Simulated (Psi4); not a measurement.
**Geometry relaxation of H2 (part 1 of 2)**

The run: geometry relaxation of H2. Method and program: PBE/def2-SVP, RKS, dispersion D4 (Psi4 1.11).

The geometry comes from this level: GFN2-xTB, rattled.

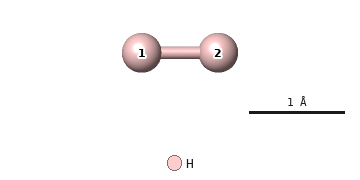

The structure as given in the input (ball-and-stick view, seen on its broad side; atoms are numbered from 1 in the order of the input). Bond lengths as drawn: H–H 0.81 Å.

Key numbers:

| quantity | value |
| --- | --- |
| outcome | converged |
| total energy | −1.160674 hartree |
| dispersion energy | −0.000075 hartree |
| basis functions | 10 |
| HOMO | −10.12 eV |
| LUMO | 1.37 eV |
| dipole moment | 0.00 D |
| hardware | 2 threads of Intel Xeon @ 2.50GHz (Skylake/Cascade Lake), 189 GiB of memory available, shared host |
| wall time | 9.9 s (CPU time 11 s) |
| peak memory | 0.22 GiB |

Input file (job.inp):
```
memory 3.3 GB

molecule mol {
  0 1
  H      0.321692    -0.128233     0.139622
  H     -0.394971     0.061430    -0.187979
  units angstrom
  symmetry c1
}

set basis def2-SVP
set scf_type df
set geom_maxiter 60
set max_force_g_convergence 0.0005

E = optimize("pbe-d4")
```

Command:
```bash
psi4 job.inp job.out -n 2
```

What the program printed:
```
Psi4 1.11 release

gradient() will perform analytic gradient computation.

   => Loading Basis Set <=

    Name: DEF2-SVP
    Role: ORBITAL
    Keyword: BASIS

   => PBE-D4(BJ,EEQ)ATM: Empirical Dispersion <=

        a1 =       0.385750
        a2 =       4.806885
       alp =      16.000000
        s6 =       1.000000
        s8 =       0.959481
        s9 =       1.000000
        ga =       3.000000
        gc =       2.000000
        wf =       6.000000

         ---------------------------------------------------------
                                   SCF
                              RKS Reference
                        2 Threads,   3147 MiB Core
         ---------------------------------------------------------

  ==> Geometry <==

    Molecular point group: c1
    Full point group: D_inf_h

    Geometry (in Angstrom), charge = 0, multiplicity = 1:

       Center              X                  Y                   Z               Mass
    ------------   -----------------  -----------------  -----------------  -----------------
         H            0.405246938403    -0.000000000000     0.000000000000     1.007825032230
         H           -0.405246938403     0.000000000000    -0.000000000000     1.007825032230

  Running in c1 symmetry.

  Rotational constants: A = ************  B =     50.92627  C =     50.92627 [cm^-1]
  Rotational constants: A = ************  B = 1526731.18858  C = 1526731.18858 [MHz]
  Nuclear repulsion =    0.652907104931867

  Charge       = 0
  Multiplicity = 1
  Electrons    = 2
  Nalpha       = 1
  Nbeta        = 1

  ==> Algorithm <==

  SCF Algorithm Type is DF.
  DIIS enabled.
  MOM disabled.
  Fractional occupation disabled.
  Guess Type is SAD.
  Energy threshold   = 1.00e-08
  Density threshold  = 1.00e-08
  Integral threshold = 1.00e-12

  ==> Primary Basis <==

  Basis Set: DEF2-SVP
    Blend: DEF2-SVP
    Number of shells: 6
    Number of basis functions: 10
    Number of Cartesian functions: 10
    Spherical Harmonics?: true
    Max angular momentum: 1

  ==> DFT Potential <==

   => LibXC <=

    Version 7.1.2

   => Composite Functional: PBE-D4BJEEQATM <=

    PBE GGA Exchange-Correlation Functional

    Deriv               =              1
    GGA                 =           TRUE
    Meta                =          FALSE

    Exchange Hybrid     =          FALSE
    MP2 Hybrid          =          FALSE

   => Exchange Functionals <=

    1.0000     XC_GGA_X_PBE

   => Correlation Functionals <=

    1.0000     XC_GGA_C_PBE

   => LibXC Density Thresholds  <==

    XC_GGA_C_PBE:  1.00E-12
    XC_GGA_X_PBE:  1.00E-15

   => Molecular Quadrature <=

    Radial Scheme          =       TREUTLER
    Pruning Scheme         =           NONE
    Nuclear Scheme         =       TREUTLER

    Blocking Scheme        =         OCTREE
    BS radius alpha        =              1
    Pruning alpha          =              1
    Radial Points          =             75
    Spherical Points       =            302
    Total Points           =          44644
    Total Blocks           =            394
    Max Points             =            256
    Max Functions          =             10
    Weights Tolerance      =       1.00E-15

   => Loading Basis Set <=

    Name: (DEF2-SVP AUX)
    Role: JKFIT
    Keyword: DF_BASIS_SCF

  ==> Integral Setup <==

  DFHelper Memory: AOs need 0.000 GiB; user supplied 2.292 GiB.
  SCF_SUBTYPE=INCORE selected. In-core MEM_DF algorithm will be used.
  Using in-core AOs.

  ==> MemDFJK: Density-Fitted J/K Matrices <==

    J tasked:                   Yes
    K tasked:                    No
    wK tasked:                   No
    Memory [MiB]:              2346
    Algorithm:                 Core
    Schwarz Cutoff:           1E-12
    Mask sparsity (%):       0.0000
    Fitting Condition:        1E-10

   => Auxiliary Basis Set <=

  Basis Set: (DEF2-SVP AUX)
    Blend: DEF2-UNIVERSAL-JKFIT
    Number of shells: 12
    Number of basis functions: 36
    Number of Cartesian functions: 40
    Spherical Harmonics?: true
    Max angular momentum: 2

  Cached 100.0% of DFT collocation blocks in 0.013 [GiB].

  Minimum eigenvalue in the overlap matrix is 7.0660783540E-02.
  Reciprocal condition number of the overlap matrix is 2.3181248516E-02.
    Using symmetric orthogonalization.

  ==> Pre-Iterations <==

  SCF Guess: Superposition of Atomic Densities via on-the-fly atomic UHF (no occupation information).

   -------------------------
    Irrep   Nso     Nmo
   -------------------------
     A         10      10
   -------------------------
    Total      10      10
   -------------------------

  ==> Iterations <==

                           Total Energy        Delta E     RMS |[F,P]|

   @DF-RKS iter SAD:    -0.96059467839839   -9.60595e-01   0.00000e+00
   @DF-RKS iter   1:    -1.15198068306454   -1.91386e-01   8.82657e-03 ADIIS/DIIS
   @DF-RKS iter   2:    -1.15895775146260   -6.97707e-03   2.68853e-03 ADIIS/DIIS
   @DF-RKS iter   3:    -1.15967289926625   -7.15148e-04   2.52412e-05 DIIS
   @DF-RKS iter   4:    -1.15967296612281   -6.68566e-08   2.21174e-07 DIIS
   @DF-RKS iter   5:    -1.15967296612631   -3.50608e-12   1.70119e-10 DIIS
  Energy and wave function converged.

  ==> Post-Iterations <==

   Electrons on quadrature grid:
      Ntotal   =    2.0000000038 ; deviation = 3.778e-09

    Orbital Energies [Eh]
    ---------------------

    Doubly Occupied:

       1A     -0.365229

    Virtual:

       2A      0.039951     3A      0.321913     4A      0.639302
       5A      1.107253     6A      1.107253     7A      1.672070
       8A      1.831681     9A      1.831681    10A      3.059270

    Final Occupation by Irrep:
              A
    DOCC [     1 ]
    NA   [     1 ]
    NB   [     1 ]

  @DF-RKS Final Energy:    -1.15967296612631

   => Energetics <=

    Nuclear Repulsion Energy =              0.6529071049318669
    One-Electron Energy =                  -2.4154629269546293
    Two-Electron Energy =                   1.2728839121539122
    DFT Exchange-Correlation Energy =      -0.6699213288515061
    Empirical Dispersion Energy =          -0.0000797274059548
    VV10 Nonlocal Energy =                  0.0000000000000000
    Total Energy =                         -1.1596729661263112

Computation Completed

Properties will be evaluated at   0.000000,   0.000000,   0.000000 [a0]

Properties computed using the SCF density matrix

 Multipole Moments:

 ------------------------------------------------------------------------------------
     Multipole            Electronic (a.u.)      Nuclear  (a.u.)        Total (a.u.)
 ------------------------------------------------------------------------------------

 L = 1.  Multiply by 2.5417464519 to convert [e a0] to [Debye]
 Dipole X            :          0.0000000           -0.0000000            0.0000000
 Dipole Y            :         -0.0000000            0.0000000           -0.0000000
 Dipole Z            :         -0.0000000            0.0000000           -0.0000000
 Magnitude           :                                                    0.0000000

 ------------------------------------------------------------------------------------

	total time  =          4 seconds =       0.07 minutes

         ------------------------------------------------------------
                                   SCF GRAD
         ------------------------------------------------------------

  ==> Geometry <==

    Molecular point group: c1
    Full point group: D_inf_h

    Geometry (in Angstrom), charge = 0, multiplicity = 1:

       Center              X                  Y                   Z               Mass
    ------------   -----------------  -----------------  -----------------  -----------------
         H            0.405246938403    -0.000000000000     0.000000000000     1.007825032230
         H           -0.405246938403     0.000000000000    -0.000000000000     1.007825032230

  Nuclear repulsion =    0.652907104931867

  ==> Basis Set <==

  Basis Set: DEF2-SVP
    Blend: DEF2-SVP
    Number of shells: 6
    Number of basis functions: 10
    Number of Cartesian functions: 10
    Spherical Harmonics?: true
    Max angular momentum: 1

  ==> DFJKGrad: Density-Fitted SCF Gradients <==

    Gradient:                    1
    J tasked:                  Yes
    K tasked:                   No
    wK tasked:                  No
    Integrals threads:           2
    Memory [MiB]:             2360
    Schwarz Cutoff:          1E-12
    Fitting Condition:       1E-10

   => Auxiliary Basis Set <=

  Basis Set: (DEF2-SVP AUX)
    Blend: DEF2-UNIVERSAL-JKFIT
    Number of shells: 12
    Number of basis functions: 36
    Number of Cartesian functions: 40
    Spherical Harmonics?: true
    Max angular momentum: 2

   => Molecular Quadrature <=

    Radial Scheme          =       TREUTLER
    Pruning Scheme         =           NONE
    Nuclear Scheme         =       TREUTLER

    Blocking Scheme        =         OCTREE
    BS radius alpha        =              1
    Pruning alpha          =              1
    Radial Points          =             75
    Spherical Points       =            302
    Total Points           =          44644
    Total Blocks           =            394
    Max Points             =            256
    Max Functions          =             10
    Weights Tolerance      =       1.00E-15

  -Total Gradient:
     Atom            X                  Y                   Z
    ------   -----------------  -----------------  -----------------
       1        0.024162137427     0.000000000000    -0.000000000000
       2       -0.024162137427    -0.000000000000     0.000000000000

	total time  =          0 seconds =       0.00 minutes

    			-----------------------------------------

    			 OPTKING 3.0: for geometry optimizations

    			        with contributions from

    			-----------------------------------------

	                            ===> Fragment 1 <==

	 Z (Atomic Numbers)          Masses                          Geom
	       1.000000             1.007825          0.76580573 -0.00000000  0.00000000
	       1.000000             1.007825         -0.76580573  0.00000000 -0.00000000

	 - Coordinate -           - BOHR/RAD -       - ANG/DEG -
	 R(1,2)           =         1.531611           0.810494

	        --- Internal Coordinate Step in ANG or DEG, aJ/ANG or AJ/DEG ---
	-------------------------------------------------------------------------------
	           Coordinate      Previous         Force          Change          New
	           ----------      --------        ------          ------        ------
	               R(1,2)       0.81049       -0.19907       -0.04103       0.76946
	-------------------------------------------------------------------------------

	                                 ==> Convergence Check <==

	Measures of convergence in internal coordinates in au.

	Criteria marked as inactive (o), active & met (*), and active & unmet ( ).

	----------------------------------------------------------------------------------------------~
	   Step    Total Energy     Delta E     Max Force     RMS Force      Max Disp      RMS Disp   ~
	----------------------------------------------------------------------------------------------~
	  Convergence Criteria              o    5.00e-04 *             o             o             o~
	----------------------------------------------------------------------------------------------~
	     1      -1.15967297   -1.16e+00 o    2.42e-02      2.42e-02 o    7.75e-02 o    7.75e-02 o  ~
	----------------------------------------------------------------------------------------------

Next Geometry in Ang
	Fragment 1 (Ang)

	    H   0.3847314279  -0.0000000000   0.0000000000
	    H  -0.3847314279   0.0000000000  -0.0000000000

    Structure for next step:
    Molecular point group: c1
    Full point group: D_inf_h

    Geometry (in Angstrom), charge = 0, multiplicity = 1:

    H            0.384731427908    -0.000000000000     0.000000000000
    H           -0.384731427908     0.000000000000    -0.000000000000

gradient() will perform analytic gradient computation.

  ==> Geometry <==

    Molecular point group: c1
    Full point group: D_inf_h

    Geometry (in Angstrom), charge = 0, multiplicity = 1:

       Center              X                  Y                   Z               Mass
    ------------   -----------------  -----------------  -----------------  -----------------
         H            0.384731427908    -0.000000000000     0.000000000000     1.007825032230
         H           -0.384731427908     0.000000000000    -0.000000000000     1.007825032230

  Running in c1 symmetry.

  Rotational constants: A = ************  B =     56.50229  C =     56.50229 [cm^-1]
  Rotational constants: A = ************  B = 1693895.96632  C = 1693895.96632 [MHz]
  Nuclear repulsion =    0.687722879240340

  Charge       = 0
  Multiplicity = 1
  Electrons    = 2
  Nalpha       = 1
  Nbeta        = 1

  ==> Algorithm <==

  SCF Algorithm Type is DF.
  DIIS enabled.
  MOM disabled.
  Fractional occupation disabled.
  Guess Type is READ.
  Energy threshold   = 1.00e-08
  Density threshold  = 1.00e-08
  Integral threshold = 1.00e-12

   => Molecular Quadrature <=

    Radial Scheme          =       TREUTLER
    Pruning Scheme         =           NONE
    Nuclear Scheme         =       TREUTLER

    Blocking Scheme        =         OCTREE
    BS radius alpha        =              1
    Pruning alpha          =              1
    Radial Points          =             75
    Spherical Points       =            302
    Total Points           =          44642
    Total Blocks           =            392
    Max Points             =            254
    Max Functions          =             10
    Weights Tolerance      =       1.00E-15

   => Loading Basis Set <=

    Name: DEF2-SVP
    Role: ORBITAL
    Keyword: BASIS

  Reading orbitals from file scr/job.mol.20099.180.npy, no projection.

   => Auxiliary Basis Set <=

  Basis Set: (DEF2-SVP AUX)
    Blend: DEF2-UNIVERSAL-JKFIT
    Number of shells: 12
    Number of basis functions: 36
    Number of Cartesian functions: 40
    Spherical Harmonics?: true
    Max angular momentum: 2
```
